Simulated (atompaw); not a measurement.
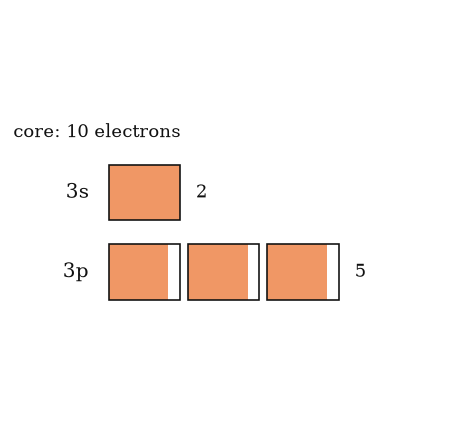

**Figure 1.** The valence shells of the reference configuration: a box for each of the 2l + 1 orbitals, shaded by the share of the shell that is filled, with the electron count at the right.

# Run report: Cl, pseudopotential generation

- system: chlorine (Cl, Z = 17), core [Ne], reference valence 3s2 3p5, valence charge 7.
- method: PAW (atompaw) potential, PBE, scalar-relativistic, made with atompaw 4.2.0.5

## The input
```
Cl 17
GGA-PBE scalarrelativistic loggrid 1500 logderivrange -4 5 226
3 3 0 0 0 0
3 1 5
0 0 0
c
c
v
c
v
2
1.60 1.25 1.05 1.20
y
-0.1
n
y
-0.35
n
y
0.15
n
bloechl sinc
3 0 troulliermartins
```

The lines that ask for output files, and the closing END, are left off the end of the input.

Hardware: 1 CPU thread, shared host.

Launched with:
```bash
atompaw < Cl.input > Cl.log
```

## The program's output
```
 Completed calculations for Cl (AE)

 Exchange-correlation type: GGA, Perdew-Burke-Ernzerhof

 Radial integration grid is logarithmic
 r0 =   4.7245608E-04 h =   8.0317534E-03   n =      1500 rmax =   8.0000000E+01

 Scalar relativistic calculation

 AEatom converged in  30 iterations
   nz     =  17.00
   delta  =       4.600840740859E-17

 All Electron Orbital energies:
  n  l      occupancy      energy
  1  0      2.0000000E+00 -2.0221738E+02
  2  0      2.0000000E+00 -1.8572892E+01
  3  0      2.0000000E+00 -1.5208346E+00
  2  1      6.0000000E+00 -1.4084503E+01
  3  1      5.0000000E+00 -6.3173377E-01

 Total energy
   Total                    :     -922.86664882936452

 ---
 Completed calculations for Cl (SC)

 Exchange-correlation type: GGA, Perdew-Burke-Ernzerhof

 Radial integration grid is logarithmic
 r0 =   4.7245608E-04 h =   8.0317534E-03   n =      1500 rmax =   8.0000000E+01

 Scalar relativistic calculation

 SCatom converged in   1 iterations
   nz     =  17.00
   delta  =       3.841433747573E-17

 Valence Electron Orbital energies:
  n  l      occupancy      energy
   3  0      2.0000000E+00 -1.5208346E+00
   3  1      5.0000000E+00 -6.3173377E-01

 Total energy
   Total                    :     -922.86664883139144
   Valence                  :      -79.19778849909132

 PAW parameters:
       lmax =            2
         rc =    1.6004318287361394
        irc =         1013
   rc_shape =    1.2576444026125246
    rc_vloc =    1.0538701728665527
    rc_core =    1.2081210351370388
   Vloc: Norm-conserving Troullier-Martins with l= 3;e=   0.0000E+00
   Projector type: Bloechl + Gram-Schmidt ortho.
   Sinc^2 compensation charge shape zeroed at   1.2576E+00

 Number of basis functions     5
 No.   n  nodes  l      Energy         Cp coeff         Occ
  1    3    2    0   -0.1520835E+01 -0.2147510E+02  0.2000000E+01
  2  999    3    0   -0.1000000E+00  0.2801504E+01  0.0000000E+00
  3    3    1    1   -0.6317338E+00 -0.1273272E+02  0.5000000E+01
  4  999    2    1   -0.3500000E+00  0.2041195E+02  0.0000000E+00
  5  999    0    2    0.1500000E+00  0.6338996E+00  0.0000000E+00

 Eigenvalues of overlap operator (in the basis of projectors):
    1       -3.20222778E-02
    2        3.89787392E-03
    3        7.42570042E-01
    4        3.05509181E+00
    5        5.29548811E+00

The overlap operator has at least one negative eigenvalue!
It might be not positive definite...
Program is stopping.
This probably means that your projectors are too similar
or that your PAW basis is incomplete.
Advice: try to change your input parameters (f.i. : reference energies).
```

## Outcome

```
 quantity                value
  outcome  ended with an error
wall time               0.71 s
```

## What went wrong

The generator stopped with the message “atompaw: The overlap operator has at least one negative eigenvalue!”. In words: the overlap operator built from these waves and projectors is not positive definite.
